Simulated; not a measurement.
## Molecular dynamics of GeH₂BrF₃ (part 1 of 4)

System: GeH₂BrF₃.
Method: RKS B3LYP/def2-SVP.

It belongs to a series of runs on one base structure; here: dynamics from the highest image of the converged band. Figures and captions count atoms from 1; the log counts them from 0 in places.

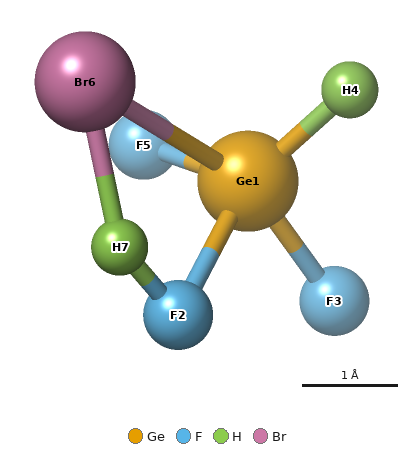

*The structure as given in the input (ball-and-stick view, seen at a tilt; atoms are numbered from 1 in the order of the input). Sticks mark near contacts.*

### Input file
```yaml
crystal:
  periodic: [false, false, false]
  atoms:
    - { symbol: Ge, position_ang: [-0.22651, 0.068249, -0.082621] }
    - { symbol: F, position_ang: [-0.041835, -0.103044, 1.863978] }
    - { symbol: F, position_ang: [1.506087, 0.051646, -0.134733] }
    - { symbol: H, position_ang: [-0.587439, 1.392931, -0.74037] }
    - { symbol: F, position_ang: [-0.557774, -1.458868, -0.799581] }
    - { symbol: Br, position_ang: [-2.651424, 0.041055, 1.104908] }
    - { symbol: H, position_ang: [-1.126306, -0.098069, 2.011718] }
basis:
  gaussian: { orbitals: def2-SVP }
hamiltonian:
  xc: b3lyp
md:
  timestep: 0.5
  n_steps: 200
  ensemble: nve
  temperature: 100.0
  initial_velocities: maxwell_boltzmann
  seed: 11459
```

Hardware: 4 threads of Arm Neoverse V1, 24 GiB of memory available, shared host.

Command:
```bash
dft run input.yaml --threads 4 --pin off --max-ram 5120MiB --backend cpu --events-out ev --progress --plain --runs-dir out
```

### Log
```
Engine: dft, aarch64-unknown-linux-gnu
Functional definition: B3LYP
  parameter a0 = 0.2
  parameter ax = 0.72
  parameter ac = 0.81
  exchange = (1 - a0 - ax)*slater_x + ax*b88_x + a0*exact_x
  correlation = (1 - ac)*vwn_rpa_c + ac*lyp_c
1193 factors; integrals over basis functions are off by at most 3.6e-4 eV
mean field evaluation 1: about -134725.1393 eV, gradient 5.4e1 eV
mean field evaluation 2: about -134715.0665 eV, gradient 9.9e1 eV
mean field evaluation 4: about -134729.6174 eV, gradient 3.5e0 eV
mean field evaluation 8: about -134729.6502 eV, gradient 3.9e-2 eV
mean field evaluation 16: about -134729.6502 eV, gradient 2.1e-5 eV
mean field -134729.65020485 eV, -4951.2233219913 hartree, gradient 2.1e-5 eV, S^2 0.000000; 0 other end points of the search recorded, 0 dependent functions left out
the calculation of the forces begins
reference -134729.65042859 eV, -4951.2233302138 hartree; 48, 48 occupied and 68, 68 virtual orbitals, 1193 factors
md step     0: t =     0.00 fs  T =   100.0 K  F+E_penalty+E_count = -134729.65020485 eV  E_kin = 0.064630 eV  conserved = -134729.58557485 eV  (26 SCF iters)
these checks for a lower state are left out or cut short: starts, cluster_reference, orbital_swaps, neighbouring_geometries, increment
1193 factors; integrals over basis functions are off by at most 3.7e-4 eV
mean field -134729.65007292 eV, -4951.2233171432 hartree, gradient 1.0e-5 eV, S^2 0.000000; 0 other end points of the search recorded, 0 dependent functions left out
the calculation of the forces begins
reference -134729.65029664 eV, -4951.2233253647 hartree; 48, 48 occupied and 68, 68 virtual orbitals, 1193 factors
md step     1: t =     0.50 fs  T =    99.8 K  F+E_penalty+E_count = -134729.65007292 eV  E_kin = 0.064499 eV  conserved = -134729.58557423 eV  (24 SCF iters)
[... from here on the SCF iterations and repeated set-up lines of each step are left out, up to the last step ...]
md step     2: t =     1.00 fs  T =    99.2 K  F+E_penalty+E_count = -134729.64967813 eV  E_kin = 0.064105 eV  conserved = -134729.58557327 eV  (25 SCF iters)
md step     3: t =     1.50 fs  T =    98.2 K  F+E_penalty+E_count = -134729.64903462 eV  E_kin = 0.063463 eV  conserved = -134729.58557196 eV  (25 SCF iters)
md step     4: t =     2.00 fs  T =    96.8 K  F+E_penalty+E_count = -134729.64816219 eV  E_kin = 0.062592 eV  conserved = -134729.58557034 eV  (25 SCF iters)
md step     5: t =     2.50 fs  T =    95.2 K  F+E_penalty+E_count = -134729.64708579 eV  E_kin = 0.061517 eV  conserved = -134729.58556843 eV  (25 SCF iters)
md step     6: t =     3.00 fs  T =    93.3 K  F+E_penalty+E_count = -134729.64583502 eV  E_kin = 0.060269 eV  conserved = -134729.58556629 eV  (25 SCF iters)
md step     7: t =     3.50 fs  T =    91.1 K  F+E_penalty+E_count = -134729.64444350 eV  E_kin = 0.058880 eV  conserved = -134729.58556394 eV  (25 SCF iters)
md step     8: t =     4.00 fs  T =    88.8 K  F+E_penalty+E_count = -134729.64294815 eV  E_kin = 0.057387 eV  conserved = -134729.58556146 eV  (25 SCF iters)
md step     9: t =     4.50 fs  T =    86.4 K  F+E_penalty+E_count = -134729.64138826 eV  E_kin = 0.055829 eV  conserved = -134729.58555888 eV  (25 SCF iters)
md step    10: t =     5.00 fs  T =    83.9 K  F+E_penalty+E_count = -134729.63980482 eV  E_kin = 0.054249 eV  conserved = -134729.58555624 eV  (24 SCF iters)
md step    11: t =     5.50 fs  T =    81.5 K  F+E_penalty+E_count = -134729.63823954 eV  E_kin = 0.052686 eV  conserved = -134729.58555361 eV  (25 SCF iters)
md step    12: t =     6.00 fs  T =    79.2 K  F+E_penalty+E_count = -134729.63673407 eV  E_kin = 0.051183 eV  conserved = -134729.58555086 eV  (25 SCF iters)
md step    13: t =     6.50 fs  T =    77.0 K  F+E_penalty+E_count = -134729.63533000 eV  E_kin = 0.049782 eV  conserved = -134729.58554832 eV  (25 SCF iters)
md step    14: t =     7.00 fs  T =    75.1 K  F+E_penalty+E_count = -134729.63406755 eV  E_kin = 0.048522 eV  conserved = -134729.58554586 eV  (25 SCF iters)
md step    15: t =     7.50 fs  T =    73.4 K  F+E_penalty+E_count = -134729.63298666 eV  E_kin = 0.047442 eV  conserved = -134729.58554425 eV  (25 SCF iters)
md step    16: t =     8.00 fs  T =    72.1 K  F+E_penalty+E_count = -134729.63212370 eV  E_kin = 0.046582 eV  conserved = -134729.58554190 eV  (25 SCF iters)
md step    17: t =     8.50 fs  T =    71.1 K  F+E_penalty+E_count = -134729.63151672 eV  E_kin = 0.045977 eV  conserved = -134729.58553997 eV  (25 SCF iters)
md step    18: t =     9.00 fs  T =    70.7 K  F+E_penalty+E_count = -134729.63120075 eV  E_kin = 0.045663 eV  conserved = -134729.58553773 eV  (25 SCF iters)
md step    19: t =     9.50 fs  T =    70.7 K  F+E_penalty+E_count = -134729.63121103 eV  E_kin = 0.045675 eV  conserved = -134729.58553562 eV  (25 SCF iters)
md step    20: t =    10.00 fs  T =    71.2 K  F+E_penalty+E_count = -134729.63158145 eV  E_kin = 0.046048 eV  conserved = -134729.58553357 eV  (28 SCF iters)
md step    21: t =    10.50 fs  T =    72.4 K  F+E_penalty+E_count = -134729.63234511 eV  E_kin = 0.046814 eV  conserved = -134729.58553159 eV  (25 SCF iters)
md step    22: t =    11.00 fs  T =    74.3 K  F+E_penalty+E_count = -134729.63353412 eV  E_kin = 0.048004 eV  conserved = -134729.58552974 eV  (25 SCF iters)
md step    23: t =    11.50 fs  T =    76.8 K  F+E_penalty+E_count = -134729.63517936 eV  E_kin = 0.049651 eV  conserved = -134729.58552813 eV  (25 SCF iters)
md step    24: t =    12.00 fs  T =    80.1 K  F+E_penalty+E_count = -134729.63730969 eV  E_kin = 0.051783 eV  conserved = -134729.58552651 eV  (25 SCF iters)
md step    25: t =    12.50 fs  T =    84.2 K  F+E_penalty+E_count = -134729.63995227 eV  E_kin = 0.054427 eV  conserved = -134729.58552507 eV  (25 SCF iters)
md step    26: t =    13.00 fs  T =    89.1 K  F+E_penalty+E_count = -134729.64313152 eV  E_kin = 0.057608 eV  conserved = -134729.58552389 eV  (25 SCF iters)
md step    27: t =    13.50 fs  T =    94.9 K  F+E_penalty+E_count = -134729.64686859 eV  E_kin = 0.061346 eV  conserved = -134729.58552298 eV  (28 SCF iters)
md step    28: t =    14.00 fs  T =   101.6 K  F+E_penalty+E_count = -134729.65118086 eV  E_kin = 0.065658 eV  conserved = -134729.58552241 eV  (31 SCF iters)
md step    29: t =    14.50 fs  T =   109.2 K  F+E_penalty+E_count = -134729.65608095 eV  E_kin = 0.070559 eV  conserved = -134729.58552220 eV  (31 SCF iters)
md step    30: t =    15.00 fs  T =   117.7 K  F+E_penalty+E_count = -134729.66157596 eV  E_kin = 0.076053 eV  conserved = -134729.58552262 eV  (31 SCF iters)
md step    31: t =    15.50 fs  T =   127.1 K  F+E_penalty+E_count = -134729.66766553 eV  E_kin = 0.082142 eV  conserved = -134729.58552374 eV  (31 SCF iters)
md step    32: t =    16.00 fs  T =   137.4 K  F+E_penalty+E_count = -134729.67434017 eV  E_kin = 0.088814 eV  conserved = -134729.58552579 eV  (31 SCF iters)
md step    33: t =    16.50 fs  T =   148.6 K  F+E_penalty+E_count = -134729.68157815 eV  E_kin = 0.096050 eV  conserved = -134729.58552859 eV  (30 SCF iters)
md step    34: t =    17.00 fs  T =   160.6 K  F+E_penalty+E_count = -134729.68934406 eV  E_kin = 0.103811 eV  conserved = -134729.58553309 eV  (30 SCF iters)
md step    35: t =    17.50 fs  T =   173.4 K  F+E_penalty+E_count = -134729.69758371 eV  E_kin = 0.112045 eV  conserved = -134729.58553920 eV  (30 SCF iters)
md step    36: t =    18.00 fs  T =   186.7 K  F+E_penalty+E_count = -134729.70622284 eV  E_kin = 0.120676 eV  conserved = -134729.58554697 eV  (31 SCF iters)
md step    37: t =    18.50 fs  T =   200.5 K  F+E_penalty+E_count = -134729.71516614 eV  E_kin = 0.129610 eV  conserved = -134729.58555614 eV  (30 SCF iters)
md step    38: t =    19.00 fs  T =   214.7 K  F+E_penalty+E_count = -134729.72430066 eV  E_kin = 0.138734 eV  conserved = -134729.58556702 eV  (31 SCF iters)
md step    39: t =    19.50 fs  T =   228.9 K  F+E_penalty+E_count = -134729.73350009 eV  E_kin = 0.147922 eV  conserved = -134729.58557781 eV  (30 SCF iters)
md step    40: t =    20.00 fs  T =   243.0 K  F+E_penalty+E_count = -134729.74264011 eV  E_kin = 0.157053 eV  conserved = -134729.58558758 eV  (26 SCF iters)
md step    41: t =    20.50 fs  T =   256.9 K  F+E_penalty+E_count = -134729.75161503 eV  E_kin = 0.166020 eV  conserved = -134729.58559481 eV  (31 SCF iters)
md step    42: t =    21.00 fs  T =   270.4 K  F+E_penalty+E_count = -134729.76036021 eV  E_kin = 0.174762 eV  conserved = -134729.58559789 eV  (30 SCF iters)
md step    43: t =    21.50 fs  T =   283.6 K  F+E_penalty+E_count = -134729.76887427 eV  E_kin = 0.183279 eV  conserved = -134729.58559564 eV  (30 SCF iters)
md step    44: t =    22.00 fs  T =   296.5 K  F+E_penalty+E_count = -134729.77723470 eV  E_kin = 0.191647 eV  conserved = -134729.58558780 eV  (31 SCF iters)
md step    45: t =    22.50 fs  T =   309.5 K  F+E_penalty+E_count = -134729.78559890 eV  E_kin = 0.200023 eV  conserved = -134729.58557546 eV  (30 SCF iters)
md step    46: t =    23.00 fs  T =   322.8 K  F+E_penalty+E_count = -134729.79418437 eV  E_kin = 0.208623 eV  conserved = -134729.58556134 eV  (31 SCF iters)
md step    47: t =    23.50 fs  T =   336.8 K  F+E_penalty+E_count = -134729.80322567 eV  E_kin = 0.217676 eV  conserved = -134729.58554934 eV  (31 SCF iters)
md step    48: t =    24.00 fs  T =   351.8 K  F+E_penalty+E_count = -134729.81291473 eV  E_kin = 0.227371 eV  conserved = -134729.58554369 eV  (30 SCF iters)
md step    49: t =    24.50 fs  T =   367.9 K  F+E_penalty+E_count = -134729.82333784 eV  E_kin = 0.237790 eV  conserved = -134729.58554755 eV  (30 SCF iters)
md step    50: t =    25.00 fs  T =   385.1 K  F+E_penalty+E_count = -134729.83442893 eV  E_kin = 0.248867 eV  conserved = -134729.58556153 eV  (30 SCF iters)
md step    51: t =    25.50 fs  T =   402.9 K  F+E_penalty+E_count = -134729.84595824 eV  E_kin = 0.260373 eV  conserved = -134729.58558479 eV  (31 SCF iters)
md step    52: t =    26.00 fs  T =   420.8 K  F+E_penalty+E_count = -134729.85755925 eV  E_kin = 0.271947 eV  conserved = -134729.58561269 eV  (30 SCF iters)
md step    53: t =    26.50 fs  T =   438.1 K  F+E_penalty+E_count = -134729.86879781 eV  E_kin = 0.283158 eV  conserved = -134729.58563949 eV  (30 SCF iters)
md step    54: t =    27.00 fs  T =   454.3 K  F+E_penalty+E_count = -134729.87926057 eV  E_kin = 0.293601 eV  conserved = -134729.58565985 eV  (31 SCF iters)
md step    55: t =    27.50 fs  T =   468.8 K  F+E_penalty+E_count = -134729.88864087 eV  E_kin = 0.302971 eV  conserved = -134729.58566937 eV  (31 SCF iters)
md step    56: t =    28.00 fs  T =   481.4 K  F+E_penalty+E_count = -134729.89680309 eV  E_kin = 0.311137 eV  conserved = -134729.58566645 eV  (30 SCF iters)
md step    57: t =    28.50 fs  T =   492.3 K  F+E_penalty+E_count = -134729.90380882 eV  E_kin = 0.318157 eV  conserved = -134729.58565195 eV  (30 SCF iters)
md step    58: t =    29.00 fs  T =   501.7 K  F+E_penalty+E_count = -134729.90990357 eV  E_kin = 0.324275 eV  conserved = -134729.58562891 eV  (28 SCF iters)
md step    59: t =    29.50 fs  T =   510.4 K  F+E_penalty+E_count = -134729.91546910 eV  E_kin = 0.329867 eV  conserved = -134729.58560173 eV  (30 SCF iters)
md step    60: t =    30.00 fs  T =   518.9 K  F+E_penalty+E_count = -134729.92095285 eV  E_kin = 0.335377 eV  conserved = -134729.58557537 eV  (31 SCF iters)
md step    61: t =    30.50 fs  T =   528.0 K  F+E_penalty+E_count = -134729.92678801 eV  E_kin = 0.341233 eV  conserved = -134729.58555480 eV  (30 SCF iters)
md step    62: t =    31.00 fs  T =   538.1 K  F+E_penalty+E_count = -134729.93331633 eV  E_kin = 0.347773 eV  conserved = -134729.58554382 eV  (30 SCF iters)
md step    63: t =    31.50 fs  T =   549.6 K  F+E_penalty+E_count = -134729.94072640 eV  E_kin = 0.355182 eV  conserved = -134729.58554476 eV  (30 SCF iters)
md step    64: t =    32.00 fs  T =   562.4 K  F+E_penalty+E_count = -134729.94901643 eV  E_kin = 0.363458 eV  conserved = -134729.58555866 eV  (30 SCF iters)
md step    65: t =    32.50 fs  T =   576.2 K  F+E_penalty+E_count = -134729.95798509 eV  E_kin = 0.372403 eV  conserved = -134729.58558250 eV  (30 SCF iters)
md step    66: t =    33.00 fs  T =   590.5 K  F+E_penalty+E_count = -134729.96726434 eV  E_kin = 0.381651 eV  conserved = -134729.58561294 eV  (30 SCF iters)
md step    67: t =    33.50 fs  T =   604.6 K  F+E_penalty+E_count = -134729.97638146 eV  E_kin = 0.390738 eV  conserved = -134729.58564365 eV  (30 SCF iters)
md step    68: t =    34.00 fs  T =   617.7 K  F+E_penalty+E_count = -134729.98485539 eV  E_kin = 0.399188 eV  conserved = -134729.58566776 eV  (30 SCF iters)
md step    69: t =    34.50 fs  T =   629.2 K  F+E_penalty+E_count = -134729.99230662 eV  E_kin = 0.406628 eV  conserved = -134729.58567878 eV  (30 SCF iters)
md step    70: t =    35.00 fs  T =   638.8 K  F+E_penalty+E_count = -134729.99855922 eV  E_kin = 0.412887 eV  conserved = -134729.58567186 eV  (30 SCF iters)
md step    71: t =    35.50 fs  T =   646.9 K  F+E_penalty+E_count = -134730.00370820 eV  E_kin = 0.418061 eV  conserved = -134729.58564745 eV  (30 SCF iters)
md step    72: t =    36.00 fs  T =   653.7 K  F+E_penalty+E_count = -134730.00811766 eV  E_kin = 0.422507 eV  conserved = -134729.58561055 eV  (30 SCF iters)
md step    73: t =    36.50 fs  T =   660.3 K  F+E_penalty+E_count = -134730.01234148 eV  E_kin = 0.426770 eV  conserved = -134729.58557152 eV  (30 SCF iters)
md step    74: t =    37.00 fs  T =   667.5 K  F+E_penalty+E_count = -134730.01697128 eV  E_kin = 0.431430 eV  conserved = -134729.58554138 eV  (29 SCF iters)
md step    75: t =    37.50 fs  T =   676.1 K  F+E_penalty+E_count = -134730.02246188 eV  E_kin = 0.436932 eV  conserved = -134729.58553005 eV  (29 SCF iters)
md step    76: t =    38.00 fs  T =   686.1 K  F+E_penalty+E_count = -134730.02898669 eV  E_kin = 0.443445 eV  conserved = -134729.58554129 eV  (28 SCF iters)
md step    77: t =    38.50 fs  T =   697.5 K  F+E_penalty+E_count = -134730.03638931 eV  E_kin = 0.450811 eV  conserved = -134729.58557799 eV  (27 SCF iters)
md step    78: t =    39.00 fs  T =   709.6 K  F+E_penalty+E_count = -134730.04421263 eV  E_kin = 0.458594 eV  conserved = -134729.58561846 eV  (29 SCF iters)
md step    79: t =    39.50 fs  T =   721.4 K  F+E_penalty+E_count = -134730.05187869 eV  E_kin = 0.466222 eV  conserved = -134729.58565623 eV  (29 SCF iters)
md step    80: t =    40.00 fs  T =   732.1 K  F+E_penalty+E_count = -134730.05884600 eV  E_kin = 0.473165 eV  conserved = -134729.58568124 eV  (29 SCF iters)
md step    81: t =    40.50 fs  T =   741.3 K  F+E_penalty+E_count = -134730.06477123 eV  E_kin = 0.479083 eV  conserved = -134729.58568801 eV  (29 SCF iters)
md step    82: t =    41.00 fs  T =   748.8 K  F+E_penalty+E_count = -134730.06959732 eV  E_kin = 0.483922 eV  conserved = -134729.58567549 eV  (29 SCF iters)
md step    83: t =    41.50 fs  T =   754.9 K  F+E_penalty+E_count = -134730.07356301 eV  E_kin = 0.487915 eV  conserved = -134729.58564839 eV  (29 SCF iters)
md step    84: t =    42.00 fs  T =   760.5 K  F+E_penalty+E_count = -134730.07713707 eV  E_kin = 0.491524 eV  conserved = -134729.58561298 eV  (29 SCF iters)
md step    85: t =    42.50 fs  T =   766.4 K  F+E_penalty+E_count = -134730.08091342 eV  E_kin = 0.495336 eV  conserved = -134729.58557754 eV  (29 SCF iters)
md step    86: t =    43.00 fs  T =   773.5 K  F+E_penalty+E_count = -134730.08548628 eV  E_kin = 0.499938 eV  conserved = -134729.58554809 eV  (29 SCF iters)
md step    87: t =    43.50 fs  T =   782.6 K  F+E_penalty+E_count = -134730.09134065 eV  E_kin = 0.505810 eV  conserved = -134729.58553022 eV  (29 SCF iters)
md step    88: t =    44.00 fs  T =   794.1 K  F+E_penalty+E_count = -134730.09876483 eV  E_kin = 0.513237 eV  conserved = -134729.58552757 eV  (29 SCF iters)
md step    89: t =    44.50 fs  T =   808.1 K  F+E_penalty+E_count = -134730.10779853 eV  E_kin = 0.522258 eV  conserved = -134729.58554053 eV  (29 SCF iters)
md step    90: t =    45.00 fs  T =   824.2 K  F+E_penalty+E_count = -134730.11822252 eV  E_kin = 0.532656 eV  conserved = -134729.58556688 eV  (29 SCF iters)
md step    91: t =    45.50 fs  T =   841.7 K  F+E_penalty+E_count = -134730.12958997 eV  E_kin = 0.543987 eV  conserved = -134729.58560337 eV  (29 SCF iters)
md step    92: t =    46.00 fs  T =   859.7 K  F+E_penalty+E_count = -134730.14129604 eV  E_kin = 0.555649 eV  conserved = -134729.58564704 eV  (29 SCF iters)
md step    93: t =    46.50 fs  T =   877.3 K  F+E_penalty+E_count = -134730.15266648 eV  E_kin = 0.566984 eV  conserved = -134729.58568284 eV  (29 SCF iters)
md step    94: t =    47.00 fs  T =   893.4 K  F+E_penalty+E_count = -134730.16310212 eV  E_kin = 0.577395 eV  conserved = -134729.58570688 eV  (29 SCF iters)
md step    95: t =    47.50 fs  T =   907.4 K  F+E_penalty+E_count = -134730.17218680 eV  E_kin = 0.586474 eV  conserved = -134729.58571261 eV  (29 SCF iters)
md step    96: t =    48.00 fs  T =   919.2 K  F+E_penalty+E_count = -134730.17978922 eV  E_kin = 0.594091 eV  conserved = -134729.58569789 eV  (27 SCF iters)
md step    97: t =    48.50 fs  T =   929.0 K  F+E_penalty+E_count = -134730.18610363 eV  E_kin = 0.600436 eV  conserved = -134729.58566788 eV  (29 SCF iters)
md step    98: t =    49.00 fs  T =   937.6 K  F+E_penalty+E_count = -134730.19159790 eV  E_kin = 0.605972 eV  conserved = -134729.58562552 eV  (29 SCF iters)
md step    99: t =    49.50 fs  T =   945.9 K  F+E_penalty+E_count = -134730.19690276 eV  E_kin = 0.611317 eV  conserved = -134729.58558536 eV  (29 SCF iters)
md step   100: t =    50.00 fs  T =   954.8 K  F+E_penalty+E_count = -134730.20261720 eV  E_kin = 0.617058 eV  conserved = -134729.58555954 eV  (35 SCF iters)
md step   101: t =    50.50 fs  T =   964.8 K  F+E_penalty+E_count = -134730.20912453 eV  E_kin = 0.623568 eV  conserved = -134729.58555648 eV  (26 SCF iters)
md step   102: t =    51.00 fs  T =   976.2 K  F+E_penalty+E_count = -134730.21646629 eV  E_kin = 0.630889 eV  conserved = -134729.58557705 eV  (26 SCF iters)
md step   103: t =    51.50 fs  T =   988.3 K  F+E_penalty+E_count = -134730.22432580 eV  E_kin = 0.638711 eV  conserved = -134729.58561489 eV  (36 SCF iters)
md step   104: t =    52.00 fs  T =  1000.3 K  F+E_penalty+E_count = -134730.23212487 eV  E_kin = 0.646466 eV  conserved = -134729.58565843 eV  (35 SCF iters)
md step   105: t =    52.50 fs  T =  1011.1 K  F+E_penalty+E_count = -134730.23919839 eV  E_kin = 0.653503 eV  conserved = -134729.58569545 eV  (35 SCF iters)
md step   106: t =    53.00 fs  T =  1020.1 K  F+E_penalty+E_count = -134730.24498267 eV  E_kin = 0.659266 eV  conserved = -134729.58571653 eV  (35 SCF iters)
```

The B3LYP/def2-SVP dynamics run behind this (7 atoms in its input) took 7.6 min on 4 threads of Arm Neoverse V1. The machine was shared, and the program was a development build.
